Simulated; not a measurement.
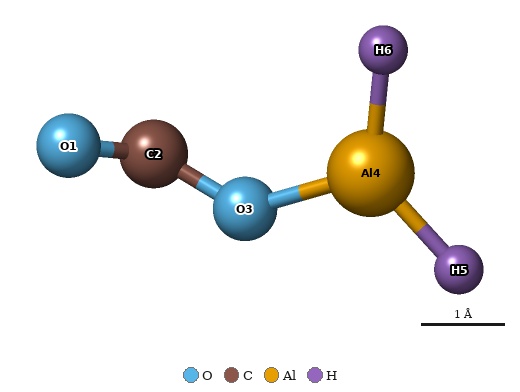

Figure 1. The structure as given in the input (ball-and-stick view, seen at a tilt; atoms are numbered from 1 in the order of the input). Sticks mark near contacts.

# Molecular dynamics, with input and output: CH$_{2}$AlO$_{2}$ (part 1 of 2)

CH$_{2}$AlO$_{2}$, multiplicity 2, SMILES O=[C][O][AlH2], computed with UKS PBE-D4/6-31G*.

One setting was made poor on purpose. It belongs to a series of runs on one base structure; here: dynamics from the start. Figures and captions count atoms from 1; the log counts them from 0 in places.

**The input**
```yaml
crystal:
  periodic: [false, false, false]
  atoms:
    - { symbol: O, position_ang: [1.337596, -1.601139, 1.527413] }
    - { symbol: C, position_ang: [0.299492, -1.399147, 0.956823] }
    - { symbol: O, position_ang: [0.048585, -0.792313, -0.195821] }
    - { symbol: Al, position_ang: [-0.416509, 0.851197, -0.638737] }
    - { symbol: H, position_ang: [-0.713648, 1.029176, -2.188481] }
    - { symbol: H, position_ang: [-0.555516, 1.912236, 0.538803] }
magnetization:
  spin_polarized: true
  initial_magnetization: 1
basis:
  gaussian: { orbitals: "6-31G*" }
hamiltonian:
  xc: pbe
  dispersion: d4
md:
  timestep: 2.0
  n_steps: 40
  ensemble: nve
  temperature: 300.0
  initial_velocities: maxwell_boltzmann
  seed: 203528
```

Command:
```bash
dft run input.yaml --threads 2 --pin off --max-ram 3072MiB --backend cpu --events-out ev --progress --plain --runs-dir out
```

**Log**
```
Engine: dft, aarch64-unknown-linux-gnu
Functional definition: PBE
  parameter kappa = 0.804
  parameter beta = 0.06672455060314922
  exchange = pbe_x(kappa = kappa, mu = beta*pi^2/3)
  correlation = pbe_c(beta = beta)
725 factors; their error is unknown
mean field evaluation 1: about -11744.3859 eV, gradient 4.0e1 eV
mean field evaluation 2: about -11705.0235 eV, gradient 1.0e2 eV
mean field evaluation 4: about -11748.8984 eV, gradient 1.8e1 eV
mean field evaluation 8: about -11750.0189 eV, gradient 4.4e-2 eV
mean field evaluation 16: about -11749.9877 eV, gradient 1.8e-5 eV
mean field -11749.98767903 eV, -431.8040827766 hartree, gradient 1.8e-5 eV, S^2 0.752236; 0 other end points of the search recorded, 0 dependent functions left out
the calculation of the forces begins
reference -11749.98772212 eV, -431.8040843601 hartree; 19, 18 occupied and 49, 50 virtual orbitals, 725 factors
md step     0: t =     0.00 fs  T =   300.0 K  F+E_penalty+E_count = -11750.07886822 eV  E_kin = 0.155112 eV  conserved = -11749.92375622 eV  (30 SCF iters)
these checks for a lower state are left out or cut short: starts, cluster_reference, orbital_swaps, neighbouring_geometries, increment
725 factors; their error is unknown
mean field -11749.96426800 eV, -431.8032224370 hartree, gradient 1.4e-5 eV, S^2 0.752208; 0 other end points of the search recorded, 0 dependent functions left out
[... from here on the field's lines of each further geometry are left out, up to the last ...]
md step     1: t =     2.00 fs  T =   259.4 K  F+E_penalty+E_count = -11750.05549581 eV  E_kin = 0.134125 eV  conserved = -11749.92137090 eV  (33 SCF iters, 3 dispersion substeps)
md step     2: t =     4.00 fs  T =   196.9 K  F+E_penalty+E_count = -11750.02004620 eV  E_kin = 0.101785 eV  conserved = -11749.91826070 eV  (33 SCF iters, 3 dispersion substeps)
md step     3: t =     6.00 fs  T =   184.7 K  F+E_penalty+E_count = -11750.01556369 eV  E_kin = 0.095483 eV  conserved = -11749.92008035 eV  (33 SCF iters, 3 dispersion substeps)
md step     4: t =     8.00 fs  T =   187.0 K  F+E_penalty+E_count = -11750.01896367 eV  E_kin = 0.096701 eV  conserved = -11749.92226315 eV  (32 SCF iters, 3 dispersion substeps)
md step     5: t =    10.00 fs  T =   150.2 K  F+E_penalty+E_count = -11749.99857415 eV  E_kin = 0.077659 eV  conserved = -11749.92091525 eV  (32 SCF iters, 3 dispersion substeps)
md step     6: t =    12.00 fs  T =   106.0 K  F+E_penalty+E_count = -11749.97306690 eV  E_kin = 0.054813 eV  conserved = -11749.91825435 eV  (32 SCF iters, 3 dispersion substeps)
md step     7: t =    14.00 fs  T =   116.9 K  F+E_penalty+E_count = -11749.97945709 eV  E_kin = 0.060419 eV  conserved = -11749.91903823 eV  (31 SCF iters, 3 dispersion substeps)
md step     8: t =    16.00 fs  T =   161.6 K  F+E_penalty+E_count = -11750.00596316 eV  E_kin = 0.083543 eV  conserved = -11749.92241970 eV  (32 SCF iters, 3 dispersion substeps)
md step     9: t =    18.00 fs  T =   161.7 K  F+E_penalty+E_count = -11750.00590084 eV  E_kin = 0.083589 eV  conserved = -11749.92231149 eV  (33 SCF iters, 3 dispersion substeps)
md step    10: t =    20.00 fs  T =   123.3 K  F+E_penalty+E_count = -11749.98226809 eV  E_kin = 0.063755 eV  conserved = -11749.91851311 eV  (32 SCF iters, 3 dispersion substeps)
md step    11: t =    22.00 fs  T =   132.8 K  F+E_penalty+E_count = -11749.98704146 eV  E_kin = 0.068642 eV  conserved = -11749.91839941 eV  (32 SCF iters, 3 dispersion substeps)
md step    12: t =    24.00 fs  T =   194.6 K  F+E_penalty+E_count = -11750.02247749 eV  E_kin = 0.100640 eV  conserved = -11749.92183705 eV  (33 SCF iters, 3 dispersion substeps)
md step    13: t =    26.00 fs  T =   229.2 K  F+E_penalty+E_count = -11750.04101239 eV  E_kin = 0.118499 eV  conserved = -11749.92251289 eV  (33 SCF iters, 3 dispersion substeps)
md step    14: t =    28.00 fs  T =   216.9 K  F+E_penalty+E_count = -11750.03211234 eV  E_kin = 0.112144 eV  conserved = -11749.91996795 eV  (32 SCF iters, 3 dispersion substeps)
md step    15: t =    30.00 fs  T =   217.1 K  F+E_penalty+E_count = -11750.03126712 eV  E_kin = 0.112252 eV  conserved = -11749.91901496 eV  (31 SCF iters, 3 dispersion substeps)
md step    16: t =    32.00 fs  T =   249.7 K  F+E_penalty+E_count = -11750.05087647 eV  E_kin = 0.129127 eV  conserved = -11749.92174991 eV  (30 SCF iters, 3 dispersion substeps)
md step    17: t =    34.00 fs  T =   250.5 K  F+E_penalty+E_count = -11750.05269543 eV  E_kin = 0.129513 eV  conserved = -11749.92318251 eV  (32 SCF iters, 3 dispersion substeps)
md step    18: t =    36.00 fs  T =   188.6 K  F+E_penalty+E_count = -11750.01760999 eV  E_kin = 0.097506 eV  conserved = -11749.92010436 eV  (29 SCF iters, 3 dispersion substeps)
md step    19: t =    38.00 fs  T =   138.2 K  F+E_penalty+E_count = -11749.98917687 eV  E_kin = 0.071473 eV  conserved = -11749.91770376 eV  (32 SCF iters, 3 dispersion substeps)
md step    20: t =    40.00 fs  T =   154.5 K  F+E_penalty+E_count = -11750.00029498 eV  E_kin = 0.079905 eV  conserved = -11749.92039013 eV  (31 SCF iters, 3 dispersion substeps)
md step    21: t =    42.00 fs  T =   179.4 K  F+E_penalty+E_count = -11750.01521062 eV  E_kin = 0.092752 eV  conserved = -11749.92245823 eV  (31 SCF iters, 3 dispersion substeps)
md step    22: t =    44.00 fs  T =   160.3 K  F+E_penalty+E_count = -11750.00353572 eV  E_kin = 0.082904 eV  conserved = -11749.92063144 eV  (31 SCF iters, 3 dispersion substeps)
md step    23: t =    46.00 fs  T =   138.2 K  F+E_penalty+E_count = -11749.98997711 eV  E_kin = 0.071456 eV  conserved = -11749.91852086 eV  (31 SCF iters, 3 dispersion substeps)
md step    24: t =    48.00 fs  T =   161.2 K  F+E_penalty+E_count = -11750.00342166 eV  E_kin = 0.083369 eV  conserved = -11749.92005288 eV  (31 SCF iters, 3 dispersion substeps)
md step    25: t =    50.00 fs  T =   193.8 K  F+E_penalty+E_count = -11750.02259181 eV  E_kin = 0.100218 eV  conserved = -11749.92237394 eV  (31 SCF iters, 3 dispersion substeps)
md step    26: t =    52.00 fs  T =   182.5 K  F+E_penalty+E_count = -11750.01544502 eV  E_kin = 0.094353 eV  conserved = -11749.92109234 eV  (32 SCF iters, 3 dispersion substeps)
md step    27: t =    54.00 fs  T =   161.5 K  F+E_penalty+E_count = -11750.00153028 eV  E_kin = 0.083488 eV  conserved = -11749.91804259 eV  (32 SCF iters, 3 dispersion substeps)
md step    28: t =    56.00 fs  T =   198.8 K  F+E_penalty+E_count = -11750.02224254 eV  E_kin = 0.102764 eV  conserved = -11749.91947870 eV  (32 SCF iters, 3 dispersion substeps)
md step    29: t =    58.00 fs  T =   262.4 K  F+E_penalty+E_count = -11750.05836092 eV  E_kin = 0.135663 eV  conserved = -11749.92269807 eV  (31 SCF iters, 3 dispersion substeps)
md step    30: t =    60.00 fs  T =   275.7 K  F+E_penalty+E_count = -11750.06459974 eV  E_kin = 0.142542 eV  conserved = -11749.92205782 eV  (32 SCF iters, 3 dispersion substeps)
md step    31: t =    62.00 fs  T =   249.7 K  F+E_penalty+E_count = -11750.04840076 eV  E_kin = 0.129097 eV  conserved = -11749.91930366 eV  (30 SCF iters, 3 dispersion substeps)
md step    32: t =    64.00 fs  T =   247.9 K  F+E_penalty+E_count = -11750.04758119 eV  E_kin = 0.128167 eV  conserved = -11749.91941407 eV  (30 SCF iters, 3 dispersion substeps)
md step    33: t =    66.00 fs  T =   268.9 K  F+E_penalty+E_count = -11750.06089654 eV  E_kin = 0.139018 eV  conserved = -11749.92187821 eV  (31 SCF iters, 3 dispersion substeps)
md step    34: t =    68.00 fs  T =   256.1 K  F+E_penalty+E_count = -11750.05446156 eV  E_kin = 0.132438 eV  conserved = -11749.92202320 eV  (31 SCF iters, 3 dispersion substeps)
md step    35: t =    70.00 fs  T =   210.8 K  F+E_penalty+E_count = -11750.02795795 eV  E_kin = 0.108967 eV  conserved = -11749.91899144 eV  (31 SCF iters, 3 dispersion substeps)
md step    36: t =    72.00 fs  T =   204.7 K  F+E_penalty+E_count = -11750.02421836 eV  E_kin = 0.105858 eV  conserved = -11749.91836046 eV  (31 SCF iters, 3 dispersion substeps)
md step    37: t =    74.00 fs  T =   250.4 K  F+E_penalty+E_count = -11750.05128548 eV  E_kin = 0.129483 eV  conserved = -11749.92180240 eV  (31 SCF iters, 3 dispersion substeps)
md step    38: t =    76.00 fs  T =   269.6 K  F+E_penalty+E_count = -11750.06213541 eV  E_kin = 0.139399 eV  conserved = -11749.92273676 eV  (31 SCF iters, 3 dispersion substeps)
md step    39: t =    78.00 fs  T =   238.0 K  F+E_penalty+E_count = -11750.04284385 eV  E_kin = 0.123035 eV  conserved = -11749.91980894 eV  (31 SCF iters, 3 dispersion substeps)
the calculation of the forces begins
reference -11749.94251471 eV, -431.8024230187 hartree; 19, 18 occupied and 49, 50 virtual orbitals, 725 factors
725 factors; their error is unknown
mean field evaluation 352: about -11749.9425 eV, gradient 1.6e-4 eV
mean field -11749.94247097 eV, -431.8024214111 hartree, gradient 1.8e-5 eV, S^2 0.752024; 2 other end points of the search recorded, 0 dependent functions left out
the calculation of the forces begins
reference -11749.94251471 eV, -431.8024230187 hartree; 19, 18 occupied and 49, 50 virtual orbitals, 725 factors
md step    40: t =    80.00 fs  T =   223.9 K  F+E_penalty+E_count = -11750.03411427 eV  E_kin = 0.115769 eV  conserved = -11749.91834564 eV  (43 SCF iters, 3 dispersion substeps)
```

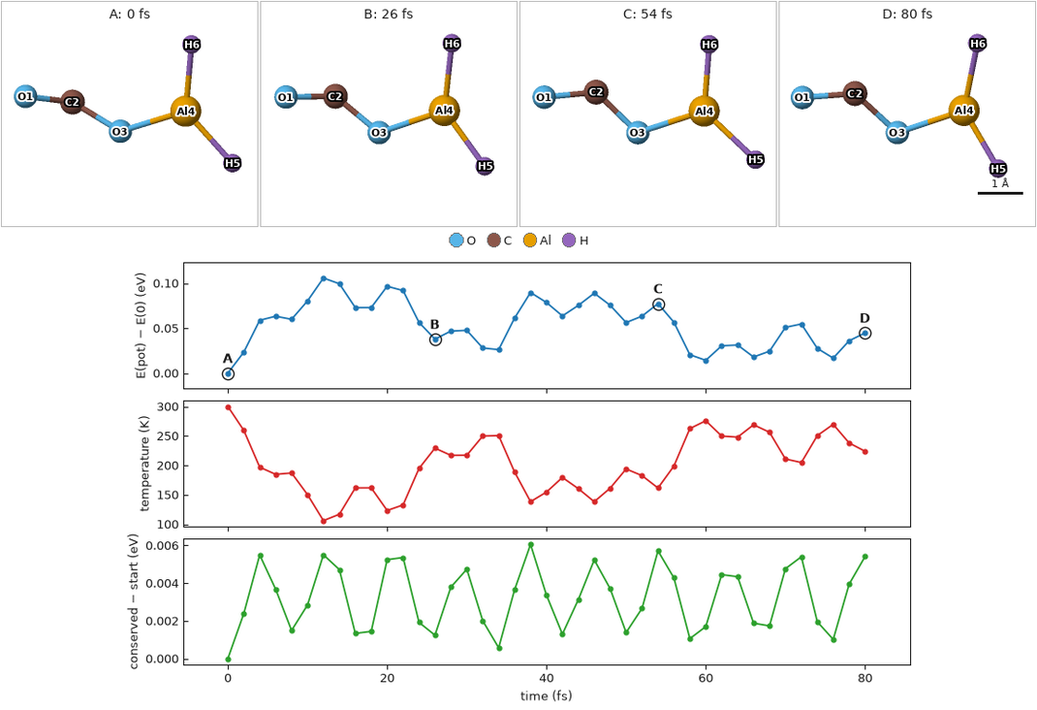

Figure 2. Frames of the molecular dynamics (ball-and-stick, seen at a tilt) above the curves, on which the letters mark them. The trajectory kept here has 41 frames over 80 fs. The temperature starts at 300 K, ranges from 106 to 300 K and averages 214 K over the second half. The potential energy ends 0.045 eV above its first value. The conserved quantity stays within 0.0061 eV. After an unweighted best fit of the last frame on the first, the root-mean-square displacement is 0.26 Å, and C2 has moved furthest (0.47 Å).

```
Total energy: -11750.03415801 eV, -431.8057908478 hartree
Atom 0 at     1.210159    -1.793392     1.515077 Å, force    -0.126993     0.013762    -0.151310 eV/Å
Atom 1 at     0.508003    -0.973304     0.984525 Å, force     0.320676    -0.085814     0.977101 eV/Å
Atom 2 at     0.125223    -0.832974    -0.269862 Å, force    -0.137162    -0.291150    -0.474776 eV/Å
Atom 3 at    -0.482183     0.802201    -0.602811 Å, force     0.048688     0.659465     0.771413 eV/Å
Atom 4 at    -0.311074     0.975637    -2.129287 Å, force    -0.158334     0.240650    -0.652173 eV/Å
Atom 5 at    -0.878426     1.899891     0.558864 Å, force     0.053124    -0.536912    -0.470255 eV/Å
Dipole moment:    -0.360547     0.437705    -0.311541 e Å
```

**Trajectory as extended XYZ (Å, eV, eV/Å), 41 frames, from step=0 to step=40**
```
6
Properties=species:S:1:pos:R:3:forces:R:3 step=0 time_fs=0.0 energy=-11750.07887 temperature=300.0
O     1.3376   -1.6011    1.5274   -0.0099  -0.0027  -0.0078
C     0.2995   -1.3991    0.9568    0.0105  -0.0042   0.0180
O     0.0486   -0.7923   -0.1958    0.0019   0.0106  -0.0104
Al   -0.4165    0.8512   -0.6387   -0.0047   0.0011   0.0003
H    -0.7136    1.0292   -2.1885    0.0015  -0.0038  -0.0013
H    -0.5555    1.9122    0.5388    0.0006  -0.0010   0.0012
6
Properties=species:S:1:pos:R:3:forces:R:3 step=1 time_fs=2.0 energy=-11750.05550 temperature=259.4
O     1.3410   -1.6019    1.5248   -0.4840   0.0488  -0.2111
C     0.2912   -1.3932    0.9663    0.4599   0.1259  -0.1019
O     0.0521   -0.7927   -0.2071    0.0312  -0.2193   0.3745
Al   -0.4192    0.8492   -0.6317    0.0232  -0.2509  -0.8878
H    -0.6716    1.0284   -2.2220    0.0326  -0.0426   0.3955
H    -0.5369    1.9146    0.4919   -0.0628   0.3382   0.4309
6
Properties=species:S:1:pos:R:3:forces:R:3 step=2 time_fs=4.0 energy=-11750.02005 temperature=196.9
O     1.3432   -1.6026    1.5216   -0.8085   0.0756  -0.3176
C     0.2845   -1.3869    0.9755    0.7812   0.2408  -0.2680
O     0.0557   -0.7937   -0.2175    0.0358  -0.4056   0.7068
Al   -0.4218    0.8469   -0.6260    0.0758  -0.3329  -1.3356
H    -0.6283    1.0259   -2.2404    0.0123  -0.0590   0.5877
H    -0.5207    1.9298    0.4614   -0.0966   0.4811   0.6265
6
Properties=species:S:1:pos:R:3:forces:R:3 step=3 time_fs=6.0 energy=-11750.01556 temperature=184.7
O     1.3435   -1.6031    1.5177   -0.8792   0.0596  -0.2929
C     0.2802   -1.3798    0.9838    0.8651   0.3404  -0.4750
O     0.0594   -0.7956   -0.2261    0.0179  -0.5154   0.9411
Al   -0.4244    0.8441   -0.6221    0.1379  -0.1010  -1.1496
H    -0.5846    1.0212   -2.2363   -0.0441  -0.0469   0.5239
H    -0.5081    1.9635    0.4550   -0.0976   0.2632   0.4525
6
Properties=species:S:1:pos:R:3:forces:R:3 step=4 time_fs=8.0 energy=-11750.01896 temperature=187.0
O     1.3416   -1.6035    1.5131   -0.6763  -0.0052  -0.1440
C     0.2787   -1.3716    0.9905    0.6862   0.4251  -0.6953
O     0.0631   -0.7988   -0.2325   -0.0194  -0.5316   1.0521
Al   -0.4267    0.8411   -0.6199    0.2126   0.2727  -0.5251
H    -0.5425    1.0147   -2.2122   -0.1134  -0.0076   0.2176
H    -0.4994    2.0073    0.4659   -0.0897  -0.1534   0.0947
6
Properties=species:S:1:pos:R:3:forces:R:3 step=5 time_fs=10.0 energy=-11749.99857 temperature=150.2
O     1.3381   -1.6039    1.5082   -0.2741  -0.1091   0.0845
C     0.2794   -1.3620    0.9951    0.3165   0.4874  -0.8767
O     0.0668   -0.8032   -0.2364   -0.0742  -0.4522   1.0307
Al   -0.4288    0.8386   -0.6185    0.2932   0.5317   0.1913
H    -0.5047    1.0079   -2.1797   -0.1720   0.0474  -0.2317
H    -0.4940    2.0452    0.4804   -0.0895  -0.5053  -0.1981
6
Properties=species:S:1:pos:R:3:forces:R:3 step=6 time_fs=12.0 energy=-11749.97307 temperature=106.0
O     1.3340   -1.6045    1.5034    0.1628  -0.2218   0.3136
C     0.2812   -1.3508    0.9968   -0.0781   0.5024  -0.9392
O     0.0703   -0.8088   -0.2377   -0.1455  -0.2882   0.8763
Al   -0.4304    0.8368   -0.6167    0.3619   0.5801   0.6484
H    -0.4736    1.0030   -2.1561   -0.2031   0.0899  -0.5819
H    -0.4921    2.0637    0.4873   -0.0980  -0.6624  -0.3171
6
Properties=species:S:1:pos:R:3:forces:R:3 step=7 time_fs=14.0 energy=-11749.97946 temperature=116.9
O     1.3302   -1.6057    1.4994    0.4371  -0.2979   0.4539
C     0.2826   -1.3381    0.9955   -0.2974   0.4314  -0.7949
O     0.0734   -0.8150   -0.2370   -0.2308  -0.0601   0.5926
Al   -0.4315    0.8358   -0.6141    0.4131   0.4336   0.5648
H    -0.4502    1.0014   -2.1547   -0.2094   0.0902  -0.5723
H    -0.4939    2.0569    0.4821   -0.1126  -0.5970  -0.2441
6
Properties=species:S:1:pos:R:3:forces:R:3 step=8 time_fs=16.0 energy=-11750.00596 temperature=161.6
O     1.3276   -1.6076    1.4965    0.4342  -0.3021   0.4545
C     0.2832   -1.3239    0.9917   -0.2256   0.2486  -0.4018
O     0.0760   -0.8214   -0.2348   -0.3250   0.2047   0.1925
Al   -0.4320    0.8355   -0.6106    0.4551   0.1159  -0.0413
H    -0.4349    1.0034   -2.1753   -0.2058   0.0509  -0.2160
H    -0.5000    2.0272    0.4675   -0.1330  -0.3180   0.0120
6
Properties=species:S:1:pos:R:3:forces:R:3 step=9 time_fs=18.0 energy=-11750.00590 temperature=161.7
O     1.3259   -1.6102    1.4947    0.2048  -0.2365   0.3386
C     0.2830   -1.3090    0.9865    0.0807  -0.0224   0.1787
O     0.0778   -0.8273   -0.2322   -0.4156   0.4678  -0.2819
Al   -0.4319    0.8353   -0.6072    0.4879  -0.3050  -0.8353
H    -0.4274    1.0072   -2.2041   -0.1981   0.0041   0.2183
H    -0.5113    1.9854    0.4534   -0.1597   0.0920   0.3816
6
Properties=species:S:1:pos:R:3:forces:R:3 step=10 time_fs=20.0 energy=-11749.98227 temperature=123.3
O     1.3247   -1.6134    1.4937   -0.0782  -0.1426   0.1867
C     0.2830   -1.2941    0.9819    0.4306  -0.2994   0.7734
O     0.0786   -0.8321   -0.2302   -0.4804   0.6747  -0.7353
Al   -0.4311    0.8347   -0.6050    0.4932  -0.6101  -1.3784
H    -0.4275    1.0113   -2.2246   -0.1832  -0.0225   0.4987
H    -0.5286    1.9470    0.4539   -0.1820   0.3999   0.6548
```

Timing: the PBE-D4/6-31G* dynamics run behind this (6 atoms in its input) took 94 s (wall time) on 2 threads of Arm Neoverse N1, with a peak memory of 0.13 GiB. The host was shared, so the time is rough. The program was a development build.
